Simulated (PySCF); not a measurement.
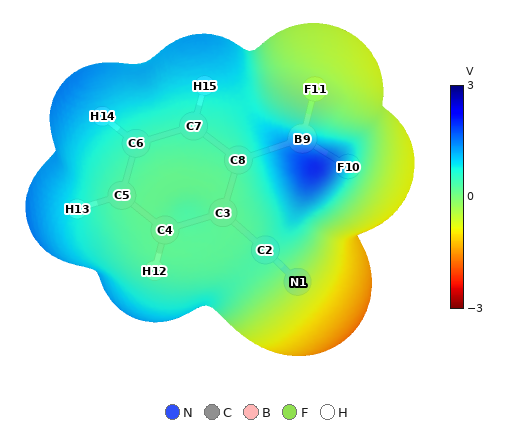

C₇H₄BF₂N (SMILES N#Cc1ccccc1B(F)F). The electrostatic potential painted on the density surface at 0.002 e/bohr³, seen at a tilt; the colour scale runs from red (negative) to blue (positive).

Geometry: GFN2-xTB.

Method: PBE0/pcSseg-1, SCF density, gas phase, non-relativistic (PySCF 2.14.0).

Input

```
{"job": {"kind": "nmr", "xc": "PBE0", "basis": "pcSseg-1"}, "charge": 0, "multiplicity": 1}
N      1.449784     3.145154    -0.177533
C      0.888096     2.147915    -0.126810
C      0.124458     0.955872    -0.073761
C     -1.260854     1.071498    -0.179321
C     -2.055073    -0.059343    -0.136854
C     -1.472522    -1.308748     0.012931
C     -0.098330    -1.424900     0.119112
C      0.736443    -0.304390     0.077857
B      2.279308    -0.493367     0.195488
F      3.161331     0.480738     0.172427
F      2.809258    -1.696072     0.328338
H     -1.701557     2.050748    -0.295065
H     -3.127358     0.033858    -0.221379
H     -2.091153    -2.192621     0.046612
H      0.353755    -2.398352     0.236047
```

Run with:

```sh
OMP_NUM_THREADS=1 python probes_run.py task.json out
```

**Describe the electrostatic potential map.**

The most negative region (about −1.8 V) lies over N1, the most positive (about +2.0 V) over B9. N1 is a likely acceptor of a hydrogen bond.

Cost: the PBE0/pcSseg-1 NMR shielding run behind this (15 atoms in its input) took 73 s on one thread of Arm Neoverse N1, with a peak memory of 0.92 GiB. The host was shared with other jobs, which can slow a run.
